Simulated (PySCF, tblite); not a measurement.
# C₆H₁₀BClSi: geometry, infrared bands and NMR shifts

What infrared bands and NMR shifts should C₆H₁₀BClSi (`Cl[C@H]1[C@@H]2BC=C[C@H]1C[SiH2]2`) show?

Programs: tblite 0.8.0 and PySCF 2.14.0, with density-fitted response routines of our own. Each step states its level of theory. These are calculated values for one molecule in the gas phase, unless marked as measured. Atoms are numbered from 0 throughout.

## 1. Starting geometry

19 atoms, charge 0, multiplicity 1; geometry from: force field or distance geometry start.

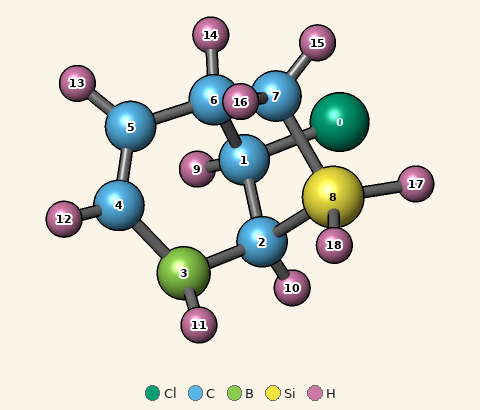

As it starts; chlorine teal, carbon blue, boron green, silicon yellow, hydrogen pink, atoms numbered; sticks join atoms by distance.

## 2. Geometry optimisation with GFN2-xTB

Job settings and geometry (Å):

```
{"job": {"kind": "relax", "xc": "GFN2-xTB", "basis": "xTB"}, "charge": 0, "multiplicity": 1}
Cl    -1.774200     0.654900     1.946100
C     -0.205100     0.092300     1.368300
C     -0.451600    -1.203600     0.609400
B      0.845800    -1.659600    -0.164700
C      1.885900    -0.536700    -0.449000
C      1.665200     0.715700    -0.000700
C      0.295700     1.112400     0.379200
C     -0.665800     1.203900    -0.760300
Si    -1.570000    -0.445400    -0.697100
H      0.526500    -0.081900     2.196300
H     -0.946400    -1.982300     1.200300
H      0.638000    -2.464600    -1.031600
H      2.791500    -0.722200    -1.022400
H      2.511800     1.422000     0.083900
H      0.321800     2.138200     0.857400
H     -1.350900     2.052800    -0.730500
H     -0.065500     1.162800    -1.687000
H     -2.925000    -0.276600    -0.148300
H     -1.537600    -1.172800    -1.956700
```

The run is started by

```sh
$ OMP_NUM_THREADS=1 python probes_run.py task.json out
```

The driver reads the jobs from task.json and runs them one after another.

The program printed:

```text
step      E/eV     max force
  0    -691.25332    2.918
  1    -691.53983    1.760
  2    -691.69623    1.124
  3    -691.85616    0.909
  4    -691.94104    0.830
  5    -691.98385    0.504
  6    -692.00882    0.421
  7    -692.02398    0.328
  8    -692.04043    0.317
  9    -692.05222    0.294
 10    -692.06150    0.307
 11    -692.07009    0.281
 12    -692.07993    0.252
 13    -692.09057    0.283
 14    -692.10077    0.196
 15    -692.10967    0.268
 16    -692.11794    0.243
 17    -692.12570    0.173
 18    -692.13273    0.166
 19    -692.13911    0.178
 20    -692.14482    0.200
 21    -692.15003    0.152
 22    -692.15470    0.168
 23    -692.15842    0.174
 24    -692.16106    0.128
 25    -692.16291    0.095
 26    -692.16450    0.107
 27    -692.16642    0.130
 28    -692.16865    0.145
 29    -692.17066    0.099
 30    -692.17211    0.079
 31    -692.17335    0.084
 32    -692.17477    0.096
 33    -692.17640    0.106
 34    -692.17802    0.104
 35    -692.17950    0.091
 36    -692.18099    0.098
 37    -692.18275    0.128
 38    -692.18476    0.111
 39    -692.18655    0.092
 40    -692.18786    0.078
 41    -692.18890    0.076
 42    -692.18987    0.073
 43    -692.19078    0.075
 44    -692.19158    0.064
 45    -692.19225    0.058
 46    -692.19282    0.057
 47    -692.19334    0.055
 48    -692.19383    0.056
 49    -692.19429    0.049
 50    -692.19468    0.045
 51    -692.19503    0.039
 52    -692.19536    0.045
 53    -692.19567    0.051
 54    -692.19598    0.041
 55    -692.19627    0.037
 56    -692.19652    0.040
 57    -692.19671    0.032
 58    -692.19685    0.023
 59    -692.19696    0.023
 60    -692.19705    0.026
 61    -692.19711    0.018
 62    -692.19715    0.013
 63    -692.19718    0.012
 64    -692.19721    0.019
 65    -692.19724    0.020
 66    -692.19726    0.012
 67    -692.19728    0.009
```

Relaxation path: (not every step is listed)

```
step  energy from step 0 (eV)  largest force (eV/Å)
   0                   0.0000                2.9178
   1                  -0.2865                1.7596
   2                  -0.4429                1.1238
   3                  -0.6028                0.9093
   4                  -0.6877                0.8297
   5                  -0.7305                0.5041
   6                  -0.7555                0.4206
   7                  -0.7707                0.3276
   8                  -0.7871                0.3168
  13                  -0.8372                0.2826
  18                  -0.8794                0.1662
  23                  -0.9051                0.1737
  28                  -0.9153                0.1449
  33                  -0.9231                0.1063
  38                  -0.9314                0.1110
  43                  -0.9375                0.0748
  48                  -0.9405                0.0556
  53                  -0.9423                0.0512
  58                  -0.9435                0.0232
  62                  -0.9438                0.0128
  63                  -0.9439                0.0119
  64                  -0.9439                0.0190
  65                  -0.9439                0.0200
  66                  -0.9439                0.0124
  67                  -0.9440                0.0088
```

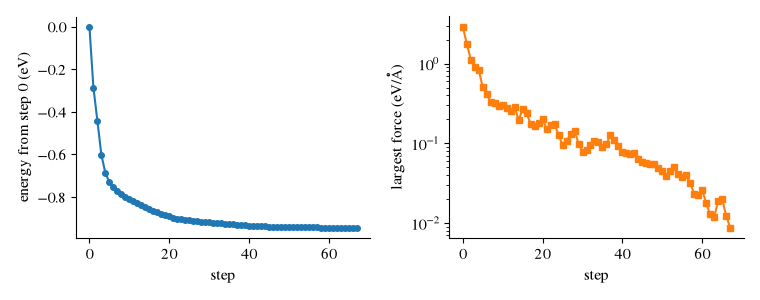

Energy and largest force along the relaxation.

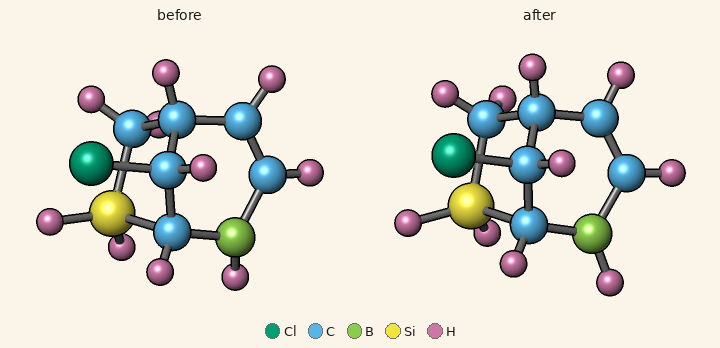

The geometry before (left) and after (right).

Distances of close pairs at the start and the end, largest changes first:

```
  bond  before (Å)  after (Å)  change (Å)
 C6–C7       1.494      1.545      +0.051
C2–Si8       1.880      1.929      +0.050
C6–H14       1.132      1.095      -0.037
Cl0–C1       1.764      1.796      +0.032
B3–H11       1.201      1.171      -0.030
 C5–C6       1.476      1.500      +0.025
 C1–H9       1.119      1.094      -0.025
 C2–B3       1.578      1.554      -0.024
```

The end geometry stands in the next job.

## 3. Harmonic vibrations with GFN2-xTB

Job settings and geometry (Å):

```
{"job": {"kind": "ir", "xc": "GFN2-xTB", "basis": "xTB"}, "charge": 0, "multiplicity": 1}
Cl    -1.682387     0.670499     2.165903
C     -0.183859     0.071422     1.378287
C     -0.478571    -1.172647     0.565028
B      0.802036    -1.701074    -0.139246
C      1.872921    -0.627831    -0.429775
C      1.617298     0.662889    -0.188274
C      0.326338     1.133510     0.414177
C     -0.733963     1.302183    -0.697074
Si    -1.548368    -0.412709    -0.849336
H      0.522197    -0.111839     2.193357
H     -1.035702    -1.906150     1.145056
H      0.901027    -2.811317    -0.497582
H      2.826849    -0.872410    -0.882565
H      2.317218     1.444570    -0.461161
H      0.488128     2.083356     0.934073
H     -1.455488     2.061843    -0.400643
H     -0.262937     1.649049    -1.615333
H     -2.964680    -0.416949    -0.484696
H     -1.337860    -1.037142    -2.157656
```

The program printed:

```text
mode    cm-1     km/mol
  1     111.0      3.16
  2     137.8      1.57
  3     179.9      1.05
  4     219.1      1.77
  5     265.9      0.21
  6     332.6      0.44
  7     369.2      1.31
  8     411.6      5.13
  9     478.9     40.13
 10     510.8     11.79
 11     531.7      0.51
 12     595.1     17.80
 13     635.3     81.19
 14     653.0     57.23
 15     679.9     28.61
 16     728.8     26.02
 17     761.3     74.88
 18     781.1    191.26
 19     793.4     34.07
 20     814.9    133.44
 21     843.5     32.16
 22     883.4      1.99
 23     898.5      7.61
 24     917.7      9.80
 25     958.2      0.31
 26     998.5      4.10
 27    1026.0     25.60
 28    1045.9     92.76
 29    1116.7      8.18
 30    1126.6      8.42
 31    1162.5     14.82
 32    1178.3     64.10
 33    1206.7     28.19
 34    1215.7     50.58
 35    1248.1     38.85
 36    1271.0      0.33
 37    1281.9      0.22
 38    1313.2     12.98
 39    1354.5     16.86
 40    1470.3      7.83
 41    1631.5     53.43
 42    2262.0    451.70
 43    2286.2    190.75
 44    2639.0    175.44
 45    2926.9     18.94
 46    2935.2     39.87
 47    2993.0     24.36
 48    2996.5     52.31
 49    3010.7     10.06
 50    3022.8     36.74
 51    3043.2    106.53
```

Which atoms move in the most intense modes:

| cm⁻¹ | km/mol | atoms |
| --- | --- | --- |
| 635 | 81.2 | H18 39 %, H17 32 %, C2 14 % |
| 781 | 191.3 | H17 44 %, H18 40 % |
| 815 | 133.4 | H13 19 %, H12 16 %, H11 13 %, B3 11 % |
| 1046 | 92.8 | H10 53 %, C2 17 % |
| 2262 | 451.7 | H18 90 % |
| 2286 | 190.8 | H17 90 % |
| 2639 | 175.4 | H11 92 % |
| 3043 | 106.5 | H12 72 %, H13 20 % |

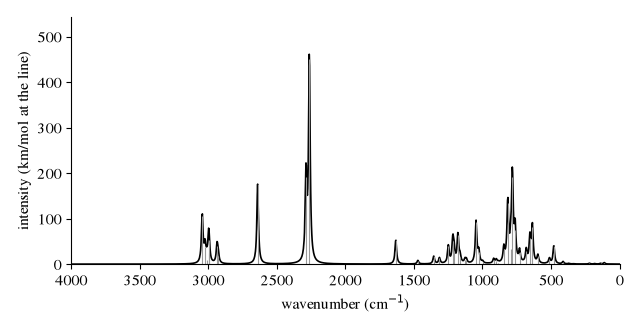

The infrared spectrum from these modes, unscaled. Lines are broadened to a width of 14 cm⁻¹ (Lorentzian).

## 4. Nuclear shieldings: PBE0/pcSseg-1

Same as in step 3 but for these lines:

```diff
@@ -1,2 +1,2 @@
-{"job": {"kind": "ir", "xc": "GFN2-xTB", "basis": "xTB"}, "charge": 0, "multiplicity": 1}
+{"job": {"kind": "nmr", "xc": "PBE0", "basis": "pcSseg-1"}, "charge": 0, "multiplicity": 1}
 Cl    -1.682387     0.670499     2.165903
```

With the program's defaults for keys left out, this is: GIAO PBE0/pcSseg-1 NMR shielding, non-relativistic, gas phase.

The program printed:

```text
coarse grid: 17056 points
cycle   1  E = -1008.4289821192  dE =  1.253e+00  |g| = 4.723e-01  |ddm| = 4.091e+00
cycle   2  E = -1008.4094198990  dE =  1.956e-02  |g| = 5.559e-01  |ddm| = 9.725e-01
cycle   3  E = -1008.4877156293  dE = -7.830e-02  |g| = 8.291e-02  |ddm| = 5.681e-01
cycle   4  E = -1008.4890301623  dE = -1.315e-03  |g| = 4.466e-02  |ddm| = 1.171e-01
cycle   5  E = -1008.4895224031  dE = -4.922e-04  |g| = 1.071e-02  |ddm| = 4.847e-02
cycle   6  E = -1008.4895504139  dE = -2.801e-05  |g| = 2.782e-03  |ddm| = 1.618e-02
cycle   7  E = -1008.4895520438  dE = -1.630e-06  |g| = 9.056e-04  |ddm| = 3.788e-03
final grid: 155848 points
cycle   8  E = -1008.5412565919  dE = -5.127e-05  |g| = 8.074e-03  |ddm| = 4.312e-02
cycle   9  E = -1008.5412461182  dE =  1.047e-05  |g| = 1.014e-02  |ddm| = 1.867e-02
cycle  10  E = -1008.5412724735  dE = -2.636e-05  |g| = 1.390e-03  |ddm| = 1.210e-02
cycle  11  E = -1008.5412728627  dE = -3.893e-07  |g| = 4.437e-04  |ddm| = 2.195e-03
cycle  12  E = -1008.5412729106  dE = -4.787e-08  |g| = 9.758e-05  |ddm| = 4.504e-04
cycle  13  E = -1008.5412729125  dE = -1.861e-09  |g| = 4.753e-05  |ddm| = 1.356e-04
cycle  14  E = -1008.5412729130  dE = -5.666e-10  |g| = 1.028e-05  |ddm| = 5.157e-05
converged SCF energy = -1008.5412729130

GIAO shielding tensors (ppm)
atom      isotropic    diamagn.    paramagn.     s11        s22        s33       span
  0 Cl     750.826    1148.176    -397.350    512.860    699.257   1040.362    527.502
  1 C      111.444     246.395    -134.951     83.374    109.256    141.702     58.328
  2 C      141.506     254.744    -113.238    111.177    146.023    167.319     56.141
  3 B       36.746     189.449    -152.704    -26.259     12.719    123.777    150.036
  4 C       48.809     254.789    -205.979    -71.548     32.107    185.868    257.416
  5 C       10.023     254.120    -244.096   -114.755     -2.214    147.039    261.794
  6 C      137.539     249.373    -111.833    123.340    139.990    149.288     25.948
  7 C      181.614     250.429     -68.816    167.921    171.114    205.806     37.885
  8 Si     405.968     878.221    -472.254    357.600    407.850    452.454     94.854
  9 H       27.218      30.998      -3.780     22.058     27.382     32.215     10.157
 10 H       28.990      31.027      -2.036     24.709     27.823     34.438      9.729
 11 H       25.039      29.486      -4.447     21.105     25.961     28.050      6.945
 12 H       24.965      29.618      -4.653     23.099     24.551     27.246      4.147
 13 H       23.905      30.930      -7.025     21.833     22.460     27.423      5.591
 14 H       28.615      32.268      -3.652     24.925     25.804     35.116     10.190
 15 H       30.183      30.089       0.094     25.460     27.240     37.848     12.388
 16 H       31.148      30.330       0.818     26.050     27.726     39.669     13.619
 17 H       27.160      28.326      -1.166     23.331     25.197     32.952      9.621
 18 H       28.021      28.137      -0.116     24.490     24.788     34.786     10.295
```

It took 1.7 min on 1 thread of Arm Neoverse N1, shared host; peak memory 0.98 GiB.

Shifts follow as δ = σ(reference) − σ, with reference shieldings (ppm) from runs at the same level and on the same kind of geometry: 1H TMS 31.72, 13C TMS 186.9, 29Si TMS 349.2, 11B BF3·OEt2 100.1, 35Cl HCl 950. The references are single molecules in the gas phase.

| atoms | environment | σ (ppm) | δ (ppm) | δ scaled to CDCl3 |
| --- | --- | --- | --- | --- |
| C5 | alkene CH | 10.0 | 176.9 | 170.7 |
| C4 | alkene CH | 48.8 | 138.1 | 132.9 |
| C1 | sp3 CH bonded to Cl | 111.4 | 75.5 | 71.8 |
| C6 | allylic sp3 CH | 137.5 | 49.4 | 46.3 |
| C2 | sp3 CH bonded to B and Si | 141.5 | 45.4 | 42.4 |
| C7 | sp3 CH2 bonded to Si | 181.6 | 5.3 | 3.3 |
| H13 | hydrogen on an alkene CH | 23.91 | 7.81 | 7.47 |
| H12 | hydrogen on an alkene CH | 24.96 | 6.75 | 6.47 |
| H11 | hydrogen on a boron bonded to 2 C, in a 6-membered ring | 25.04 | 6.68 | – |
| H17 | hydrogen on a silicon bonded to 2 C, in a 5-membered ring | 27.16 | 4.56 | – |
| H9 | hydrogen on an sp3 CH bonded to Cl | 27.22 | 4.50 | 4.35 |
| H18 | hydrogen on a silicon bonded to 2 C, in a 5-membered ring | 28.02 | 3.70 | – |
| H14 | hydrogen on an allylic sp3 CH | 28.62 | 3.10 | 3.03 |
| H10 | hydrogen on an sp3 CH bonded to B and Si | 28.99 | 2.73 | 2.68 |
| H15 | hydrogen on an sp3 CH2 bonded to Si | 30.18 | 1.53 | 1.55 |
| H16 | hydrogen on an sp3 CH2 bonded to Si | 31.15 | 0.57 | 0.64 |
| Cl0 | chlorine bonded to C | 751 | 199 | – |
| B3 | boron bonded to 2 C, H, in a 6-membered ring | 36.7 | 63.3 | – |
| Si8 | silicon bonded to 2 C, 2 H, in a 5-membered ring | 406.0 | -56.8 | – |

The scaled column applies a straight-line fit of computed shieldings to shifts measured in CDCl3, with any fitted terms for Cl, Br or S neighbours (root-mean-square error 0.16 ppm for H, 1.9 ppm for C).

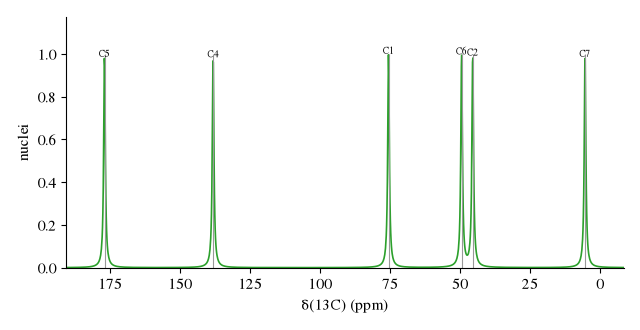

13C lines at the computed shifts, without couplings. Lines are broadened to a width of 0.69 ppm (Lorentzian).

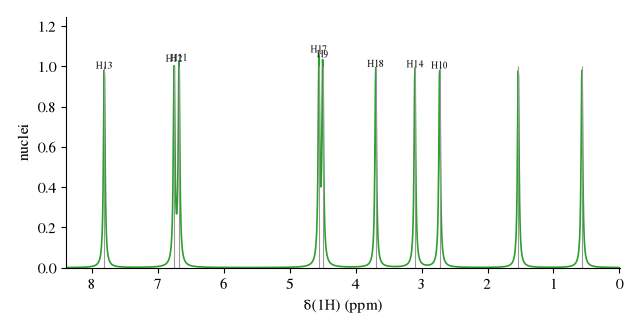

1H lines at the computed shifts, without couplings. Lines are broadened to a width of 0.03 ppm (Lorentzian).

The run also stored atomic charges by several schemes (e):

```csv
atoms,Mulliken,IAO,Hirshfeld,ESP fit
Cl0,-0.10,-0.13,-0.05,-0.12
C1,-0.20,-0.07,0.01,-0.28
C2,-0.60,-0.50,-0.18,-0.22
B3,0.41,0.10,0.12,0.37
C4,-0.32,-0.29,-0.13,-0.37
C5,-0.03,-0.07,0.00,-0.05
C6,-0.24,-0.12,-0.03,-0.02
C7,-0.42,-0.54,-0.16,-0.27
Si8,0.61,0.74,0.33,0.34
```

Mulliken charges:

Cl0 -0.10; C1 -0.20; C2 -0.60; B3 0.41; C4 -0.32; C5 -0.03; C6 -0.24; C7 -0.42; Si8 0.61; H9 0.16; H10 0.16; H11 0.01; H12 0.10; H13 0.10; H14 0.14; H15 0.16; H16 0.14; H17 -0.03; H18 -0.06

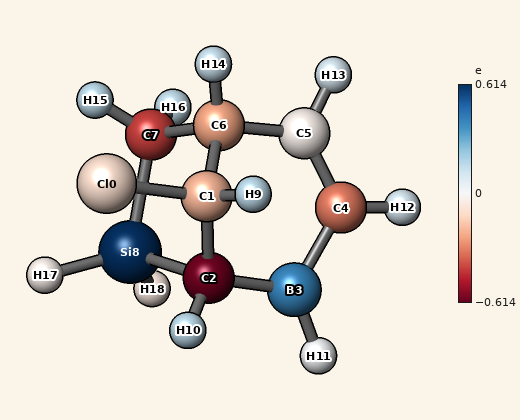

Mulliken charges, as colours on the atoms.

Mayer bond orders: Cl0–C1 1.01, C1–C2 0.96, C2–B3 0.98, B3–C4 1.01, C4–C5 1.81, C5–C6 1.01, C6–C7 0.97, C7–Si8 0.91, C6–C1 0.95, Si8–C2 0.83.

Ring of atoms C1, C2, B3, C4, C5, C6: NICS(0) -0.8, NICS(1) -4.2, NICS(1)zz -1.0 ppm (means of both faces).

Ring of atoms C1, C2, C6, C7, Si8: NICS(0) -5.8, NICS(1) -5.2, NICS(1)zz -10.7 ppm (means of both faces; NICS(1) differs between them: -6.7 and -3.7).

Orbitals, density, ELF and potential are computed afterwards from the orbital file.

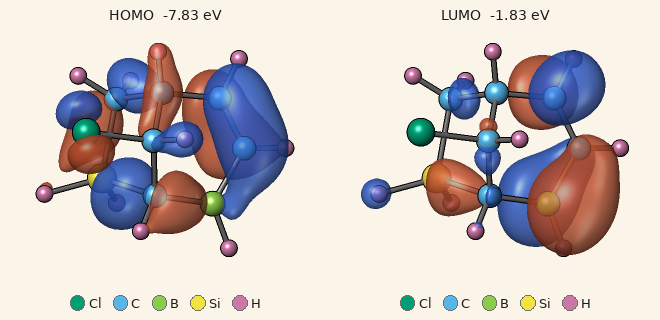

PBE0/pcSseg-1 orbitals near the gap, drawn at the value that encloses 70 % of each; the two colours are the two signs.

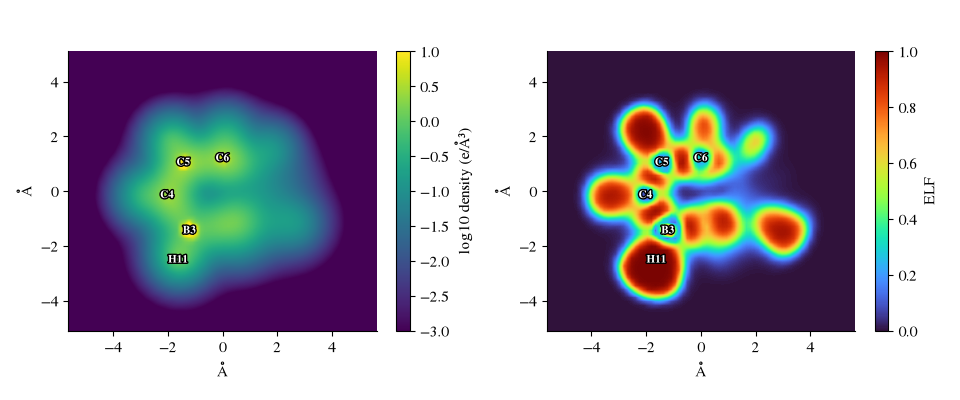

Density (left) and ELF (right) in a plane through or near 5 of the atoms.

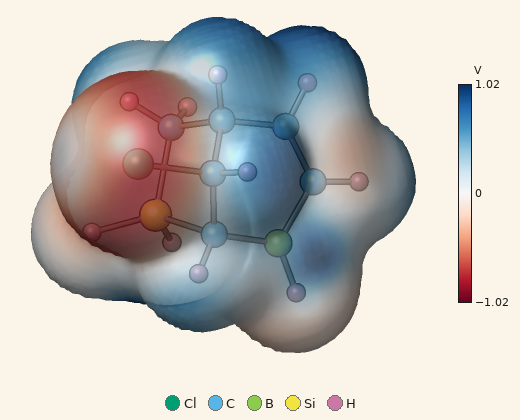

Electrostatic potential on the surface of density 0.002 e/bohr³; red is low, blue high. It runs from -0.71 V near Cl0 to 1.02 V near H13.

## 5. Outcome

| quantity | value |
| --- | --- |
| strongest single infrared mode (GFN2-xTB) | 2262 cm⁻¹, 452 km/mol |
| zero-point energy (GFN2-xTB) | 89.0 kcal/mol |
| 13C shifts against TMS (PBE0/pcSseg-1) | 176.9, 138.1, 75.5, 49.4, 45.4, 5.3 ppm |
| 1H shifts against TMS (PBE0/pcSseg-1) | 7.81, 6.75, 6.68, 4.56, 4.50, 3.70, 3.10, 2.73, 1.53, 0.57 ppm |
| 35Cl shifts against HCl (PBE0/pcSseg-1) | 199 ppm |
| 11B shifts against BF3·OEt2 (PBE0/pcSseg-1) | 63.3 ppm |
| 29Si shifts against TMS (PBE0/pcSseg-1) | -56.8 ppm |
| surface potential, least and greatest | -0.71 V and 1.02 V |

In words: The optimisation took 67 steps and gained 0.944 eV; among the close pairs (by a distance rule), C6–C7 changed most, from 1.494 to 1.545 Å. All 51 modes are real, so the xTB geometry is a minimum. The strongest single mode, at 2262 cm⁻¹, moves mainly H18. Unscaled tight-binding wavenumbers are off by several per cent, some by more. Its intensities can rank the bands wrongly. At PBE0/pcSseg-1: Shielding is most anisotropic at Cl0 (span 528 ppm, paramagnetic term -397 ppm). By nearest atom (PBE0/pcSseg-1), the HOMO sits on C4 24 %; C5 18 % and the LUMO on B3 32 %; C5 24 %.
